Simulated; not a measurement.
Ga4N4O: geometry relaxation (part 1 of 3)

Ga4N4O (slab, 9 atoms in the cell), computed with DFT PBE+D3(BJ), scalar-relativistic, plane waves, PAW, PAW set soft_1, spin-polarised.

The input holds or restrains some coordinates. Figures and captions count atoms from 1; the log counts them from 0 in places.

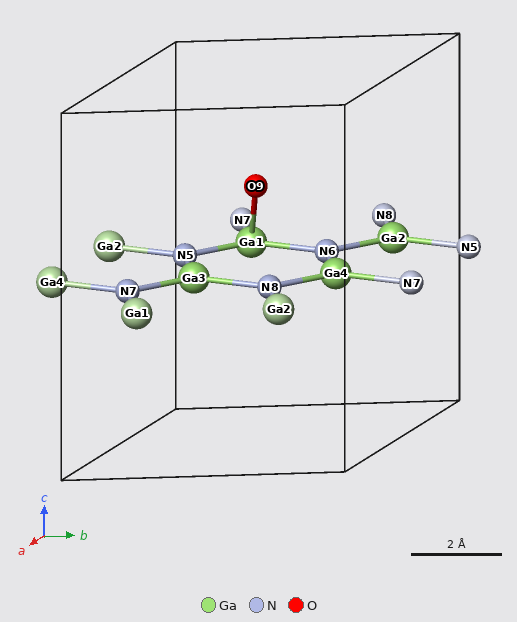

Figure 1. The starting structure (ball-and-stick view of the cell of the calculation, with the vacuum cut short, seen slightly off an axis; neighbours outside the cell are drawn fainter; atoms are numbered from 1 in the order of the input). Near neighbours in the crystal (not all of them lie inside the picture): Ga has 3 N at 1.85 Å and 1 O at 1.82 Å; Ga has 3 N at 1.85 Å; N has 3 Ga at 1.85 Å; O has 1 Ga at 1.82 Å.

## Summary

```json
{"quantity": "outcome", "value": "converged under the restraints of the input"}
{"quantity": "electrons treated", "value": "78"}
{"quantity": "free energy", "value": "−17232.5566 eV"}
{"quantity": "work function, top face", "value": "6.33 eV"}
{"quantity": "work function, bottom face", "value": "4.81 eV"}
{"quantity": "Fermi energy", "value": "−2.929 eV"}
{"quantity": "gap on the k-point mesh", "value": "0.59 eV"}
{"quantity": "net moment of the cell", "value": "2.00 μB"}
{"quantity": "integrated absolute moment", "value": "2.13 μB"}
{"quantity": "final volume", "value": "552.08 Å³"}
{"quantity": "work function (upper face)", "value": "6.33 eV"}
{"quantity": "largest force (length of the vector) at the end, held atoms and coordinates included", "value": "1.325 eV/Å"}
{"quantity": "hardware", "value": "2 threads of Arm Neoverse V2, 24 GiB of memory available, shared host"}
{"quantity": "wall time", "value": "2.4 min (CPU time 4.7 min)"}
{"quantity": "peak memory", "value": "1 GiB"}
```

## Input
```yaml
crystal:
  lattice:
    - [6.4131457183, 0.0, 0.0]
    - [-3.2065728592, 5.5539471103, 0.0]
    - [0.0, 0.0, 15.5]
  atoms:
    - { symbol: Ga, position: [0.1666666667, 0.3333333333, 0.2580645161] }
    - { symbol: Ga, position: [0.1666666667, 0.8333333333, 0.2580645161] }
    - { symbol: Ga, position: [0.6666666667, 0.3333333333, 0.2580645161] }
    - { symbol: Ga, position: [0.6666666667, 0.8333333333, 0.2580645161] }
    - { symbol: "N", position: [0.3333333333, 0.1666666667, 0.2580645161] }
    - { symbol: "N", position: [0.3333333333, 0.6666666667, 0.2580645161] }
    - { symbol: "N", position: [0.8333333333, 0.1666666667, 0.2580645161] }
    - { symbol: "N", position: [0.8333333333, 0.6666666667, 0.2580645161] }
    - { symbol: O, position: [0.3333333333, 0.4166666667, 0.359332251], spin: 2.0 }
basis:
  ecutwfc: 420
kpoints:
  mp_grid: { grid: [6, 6, 1] }
hamiltonian:
  xc: pbe
  pseudopotentials: { kind: paw, paw: { folder: soft_1 } }
  dispersion: d3bj
scf:
  occupations: { method: gaussian, width: 0.05 }
output:
  forces: true
  eigenvalues: true
  populations: true
magnetization:
  spin_polarized: true
relax:
  adjacent_minimum: "off"
  f_tol: 0.025
  max_steps: 16
  constraints: [{ sites: [0, 1, 2, 3, 4, 5, 6, 7] }, { sites: [8], fix: xy }]
efield:
  axis: 3
  dipole_correction: true
  ramp_width: 0.04
```

Launched with:
```bash
dft run input.yaml --threads 2 --pin off --max-ram 6144MiB --backend cpu --events-out ev --progress --plain --runs-dir out
```

## The program's output
```
Engine: dft, aarch64-unknown-linux-gnu
Pseudopotentials: kind: paw
Pseudopotential: Ga, paw, valence charge 13, recommended cutoff 420 eV (normal), [file]
Pseudopotential: N, paw, valence charge 5, recommended cutoff 420 eV (normal), [file]
Pseudopotential: O, paw, valence charge 6, recommended cutoff 420 eV (normal), [file]
Functional definition: PBE
  parameter kappa = 0.804
  parameter beta = 0.06672455060314922
  exchange = pbe_x(kappa = kappa, mu = beta*pi^2/3)
  correlation = pbe_c(beta = beta)
Crystal: 9 atoms, lattice volume = 552.083 Å³
Basis set: ecut = 420 eV, 10863 PW (Γ), exchange–correlation on 90×90×216 points (8 copies of the dense FFT grid, shifted against one another)
Bands: 49, of which v1, the nominal top of the filled ones, is band 39 counted from 1 (38 counted from 0)
Symmetry: 2 space group operations
k-points: 13 of 36 (time reversal used)
Non-local potential: Ga, projectors of the file, l = 0: 2, l = 1: 2, l = 2: 3, l = 3: 1
Non-local potential: N, projectors of the file, l = 0: 2, l = 1: 2, l = 2: 1
Non-local potential: O, projectors of the file, l = 0: 2, l = 1: 2, l = 2: 1
PAW form: soft (Blöchl's): semilocal exchange-correlation on the pseudo side does not see the compensation charge
PAW one-centre angular grid: Ga, 590 points (default); XC on 64 Gauss nodes
PAW one-centre angular grid: N, 110 points (default); XC on 64 Gauss nodes
PAW one-centre angular grid: O, 110 points (default); XC on 64 Gauss nodes
Initial density: superposition of atomic densities (neutral atoms: chi_scale 0, normalization atom)
Starting moments: Σ|m| = 2 μB on 1 of 9 sites
Initial wavefunctions: pseudopotential atomic-orbital guess
Functional: x = pbe(κ = 0.804, μ = 0.2195149727645171), c = pbe(β = 0.06672455060314922)
SCF iter   1: F=—  HF=-17242.179759 eV  |F-HF|=—  |Δ(HF+E_count)|=         —  Δρ=3.95e-2 (↑3.95e-2 ↓3.80e-2)  dr2=3.88e1  dr2_m=4.54e-1  M=2.000 μB ∫|m|=2.060 μB  β_m=0.30  ethr=3.10e-3  p=-0.000 e·Å  D=-5.25e-6 V/Å  ΔV_dip=0.00 eV  dr2_dipole=5.95e-3  V_vac-E_F(+/−)=9.15/9.15 eV  ⟨swp⟩=7.1  Hψ=5510  notcnv=0  defer=10
efield: sawtooth ramp at fractional position 0.7887 (placed from the atoms, in the widest stretch of the axis that holds none; the zero of the levels goes with the place), width 0.0400; the density the first Hamiltonian is built on has a dipole p = -0.000 e·Å; the dipole correction subtracts the counter field D = -5.25e-6 V/Å, which shifts the + side's vacuum level by +0.00 eV against the − side's; the planar-averaged density in the ramp window peaks in size at 5.8e-6 e/Å³
preconditioner: auto → Resta (q_TF=auto, 1.969 Å⁻¹)  ε∞=1.9  [insulator: Δε(μ)=0.504 eV  Ē_g=14.997 eV  σ=0.050 eV  W_gap=1.00  n_scr=56 (ndim 8)  ℏωp=14.0 eV  f_vac=0.696  D(μ)=0.00/eV (n_scr^D=0)  ε∞_Penn≈1.9  vacuum switching on, ρ_ref=1.6e-2 e/Å³]
spin=Collinear: Resta preconditioning applied to the charge; magnetization (m = ρ↑ − ρ↓) channel mixes plain (no charge-response kernel on spin).
SCF iter   2: F=—  HF=-17233.049613 eV  |F-HF|=—  |Δ(HF+E_count)|=    9.13e0  Δρ=2.80e-2 (↑1.27e-2 ↓2.80e-2)  dr2=6.84e0  dr2_m=1.04e0  M=1.713 μB ∫|m|=1.793 μB  β_m=0.30  ethr=3.10e-3  p=-0.043 e·Å  D=-1.42e-2 V/Å  ΔV_dip=0.22 eV  dr2_dipole=2.46e-1  V_vac-E_F(+/−)=7.29/7.07 eV  ⟨swp⟩=3.3  Hψ=2974  notcnv=0  defer=68  κ⁻¹=1.0e0(r=1)
preconditioner: auto → LDOS  [metal: Δε(μ)=0.016 eV  Ē_g=14.934 eV  σ=0.050 eV  W_gap=0.17  n_scr=56 (ndim 8)  ℏωp=14.0 eV  f_vac=0.708  D(μ)=7.09/eV (n_scr^D=36)]
spin=Collinear: LDOS preconditioning applied to the charge; magnetization (m = ρ↑ − ρ↓) channel mixes plain (no charge-response kernel on spin).
SCF iter   3: F=—  HF=-17232.842091 eV  |F-HF|=—  |Δ(HF+E_count)|=   2.08e-1  Δρ=2.28e-2 (↑8.90e-3 ↓2.28e-2)  dr2=5.36e0  dr2_m=5.93e-1  M=1.814 μB ∫|m|=1.891 μB  β_m=0.30  ethr=3.10e-3  p=-0.084 e·Å  D=-2.77e-2 V/Å  ΔV_dip=0.43 eV  dr2_dipole=2.41e-1  V_vac-E_F(+/−)=6.98/6.55 eV  ⟨swp⟩=2.3  Hψ=1680  notcnv=0  defer=59  κ⁻¹=6.4e-3(r=2)
SCF iter   4: F=—  HF=-17232.218825 eV  |F-HF|=—  |Δ(HF+E_count)|=   6.23e-1  Δρ=1.13e-2 (↑1.13e-2 ↓7.90e-3)  dr2=8.35e-1  dr2_m=1.16e-1  M=2.000 μB ∫|m|=2.073 μB  β_m=1.00  ethr=3.10e-3  p=-0.238 e·Å  D=-7.81e-2 V/Å  ΔV_dip=1.21 eV  dr2_dipole=6.71e-4  V_vac-E_F(+/−)=6.40/5.19 eV  ⟨swp⟩=3.7  Hψ=2563  notcnv=0  defer=58  κ⁻¹=1.4e-3(r=3)
SCF iter   5: F=—  HF=-17232.249870 eV  |F-HF|=—  |Δ(HF+E_count)|=   3.10e-2  Δρ=6.02e-3 (↑3.59e-3 ↓6.02e-3)  dr2=4.37e-1  dr2_m=4.17e-2  M=2.000 μB ∫|m|=2.097 μB  β_m=0.30  ethr=1.07e-3  p=-0.229 e·Å  D=-7.51e-2 V/Å  ΔV_dip=1.16 eV  dr2_dipole=1.74e-2  V_vac-E_F(+/−)=6.23/5.07 eV  ⟨swp⟩=2.5  Hψ=2511  notcnv=0  defer=59  κ⁻¹=7.8e-4(r=4)
SCF iter   6: F=—  HF=-17232.271557 eV  |F-HF|=—  |Δ(HF+E_count)|=   2.17e-2  Δρ=2.91e-3 (↑1.81e-3 ↓2.91e-3)  dr2=1.18e-1  dr2_m=9.90e-3  M=2.000 μB ∫|m|=2.104 μB  β_m=1.00  ethr=5.60e-4  p=-0.249 e·Å  D=-8.16e-2 V/Å  ΔV_dip=1.26 eV  dr2_dipole=5.37e-3  V_vac-E_F(+/−)=6.17/4.90 eV  ⟨swp⟩=2.0  Hψ=1430  notcnv=0  defer=61  κ⁻¹=1.7e-4(r=5)
SCF iter   7: F=—  HF=-17232.280621 eV  |F-HF|=—  |Δ(HF+E_count)|=   9.06e-3  Δρ=1.53e-3 (↑1.53e-3 ↓1.11e-3)  dr2=4.11e-2  dr2_m=1.26e-3  M=2.000 μB ∫|m|=2.119 μB  β_m=1.00  ethr=1.51e-4  p=-0.267 e·Å  D=-8.74e-2 V/Å  ΔV_dip=1.35 eV  dr2_dipole=1.44e-3  V_vac-E_F(+/−)=6.08/4.73 eV  ⟨swp⟩=2.5  Hψ=1934  notcnv=0  defer=61  κ⁻¹=1.3e-5(r=6)
SCF iter   8: F=—  HF=-17232.282156 eV  |F-HF|=—  |Δ(HF+E_count)|=   1.54e-3  Δρ=1.05e-3 (↑1.05e-3 ↓3.61e-4)  dr2=7.33e-3  dr2_m=1.68e-3  M=2.000 μB ∫|m|=2.124 μB  β_m=1.00  ethr=5.28e-5  p=-0.269 e·Å  D=-8.82e-2 V/Å  ΔV_dip=1.37 eV  dr2_dipole=3.13e-4  V_vac-E_F(+/−)=6.10/4.74 eV  ⟨swp⟩=2.2  Hψ=1447  notcnv=0  defer=61  κ⁻¹=7.1e-6(r=7)
SCF iter   9: F=—  HF=-17232.285175 eV  |F-HF|=—  |Δ(HF+E_count)|=   3.02e-3  Δρ=8.66e-4 (↑3.70e-4 ↓8.66e-4)  dr2=1.94e-3  dr2_m=1.82e-3  M=2.000 μB ∫|m|=2.125 μB  β_m=1.00  ethr=9.40e-6  p=-0.273 e·Å  D=-8.96e-2 V/Å  ΔV_dip=1.39 eV  dr2_dipole=8.53e-5  V_vac-E_F(+/−)=6.10/4.71 eV  ⟨swp⟩=2.3  Hψ=2059  notcnv=0  defer=63  κ⁻¹=8.9e-7(r=8)
SCF iter  10: F=—  HF=-17232.286267 eV  |F-HF|=—  |Δ(HF+E_count)|=   1.09e-3  Δρ=4.37e-4 (↑1.51e-4 ↓4.37e-4)  dr2=2.02e-3  dr2_m=1.31e-4  M=2.000 μB ∫|m|=2.122 μB  β_m=1.00  ethr=2.48e-6  p=-0.270 e·Å  D=-8.85e-2 V/Å  ΔV_dip=1.37 eV  dr2_dipole=8.68e-5  V_vac-E_F(+/−)=6.10/4.73 eV  ⟨swp⟩=2.0  Hψ=2367  notcnv=0  defer=63  κ⁻¹=2.4e-6(r=8)
SCF iter  11: F=—  HF=-17232.286522 eV  |F-HF|=—  |Δ(HF+E_count)|=   2.55e-4  Δρ=1.83e-4 (↑1.83e-4 ↓1.24e-4)  dr2=4.62e-4  dr2_m=9.00e-6  M=2.000 μB ∫|m|=2.120 μB  β_m=1.20  ethr=2.48e-6  p=-0.268 e·Å  D=-8.77e-2 V/Å  ΔV_dip=1.36 eV  dr2_dipole=2.00e-5  V_vac-E_F(+/−)=6.09/4.73 eV  ⟨swp⟩=2.0  Hψ=1296  notcnv=0  defer=63
Mixer restart at iter 11: flushing history
spin-set hold released at iteration 11 (site moments contracting): the magnetisation degrees of freedom join the quasi-Newton model from the next iteration; the mixer history was flushed
SCF iter  12: F=—  HF=-17232.286911 eV  |F-HF|=—  |Δ(HF+E_count)|=   3.89e-4  Δρ=1.10e-4 (↑1.10e-4 ↓6.68e-5)  dr2=1.18e-4  dr2_m=5.68e-6  M=2.000 μB ∫|m|=2.120 μB  β_m=0.57  ethr=5.93e-7  p=-0.267 e·Å  D=-8.74e-2 V/Å  ΔV_dip=1.36 eV  dr2_dipole=3.68e-6  V_vac-E_F(+/−)=6.09/4.74 eV  ⟨swp⟩=1.0  Hψ=1260  notcnv=0  defer=63
density mixer auto → msr1: a metal under ldos (density of states about μ 0.45 of a free-electron gas's, 56 screened modes)
SCF iter  13: F=—  HF=-17232.287336 eV  |F-HF|=—  |Δ(HF+E_count)|=   4.25e-4  Δρ=2.28e-5 (↑1.89e-5 ↓2.28e-5)  dr2=2.70e-6  dr2_m=1.29e-6  M=2.000 μB ∫|m|=2.120 μB  β_m=0.65  ethr=1.51e-7  p=-0.266 e·Å  D=-8.73e-2 V/Å  ΔV_dip=1.35 eV  dr2_dipole=3.57e-8  V_vac-E_F(+/−)=6.09/4.74 eV  ⟨swp⟩=2.1  Hψ=2324  notcnv=0  defer=63
SCF iter  14: F=-17232.287365 eV  HF=-17232.287364 eV  |F-HF|=1.36e-6  |Δ(HF+E_count)|=   2.76e-5  Δρ=1.41e-5 (↑9.52e-6 ↓1.41e-5)  dr2=1.07e-6  dr2_m=4.76e-7  M=2.000 μB ∫|m|=2.120 μB  ethr=3.46e-9  p=-0.266 e·Å  D=-8.72e-2 V/Å  ΔV_dip=1.35 eV  dr2_dipole=2.41e-8  V_vac-E_F(+/−)=6.09/4.74 eV  ⟨swp⟩=17.3  Hψ=6968  notcnv=0
SCF 1 converged in 14 iterations: F = -17232.287365 eV  dr2 = 1.07e-6
  greatest PAW one-centre occupation: 0.996 electrons in one spin orbital (limit 2), on the Ga atom at site 0 (counted from 0), in its partial waves of l = 2
relax step   1: F+E_penalty+E_count = -17232.28736506 eV  Δ(F+E_penalty+E_count) = +0.000e0 eV  max|allowed force component| = 2.653e0 eV/Å  Δτ_max = 0.0000 Å  (14 SCF iters, dr2 threshold 1.56e-5 eV, accepted)
Initial density: handed on by an earlier stage of this run
Starting moments: Σ|m| = 2 μB on 1 of 9 sites; this step starts from the density that it was given
Initial wavefunctions: those handed on with the density
iter 1 solved again at ethr=7.00e-5 eV; its pass at ethr=3.10e-3 eV (dr2=5.46e-2 eV) is discarded
```
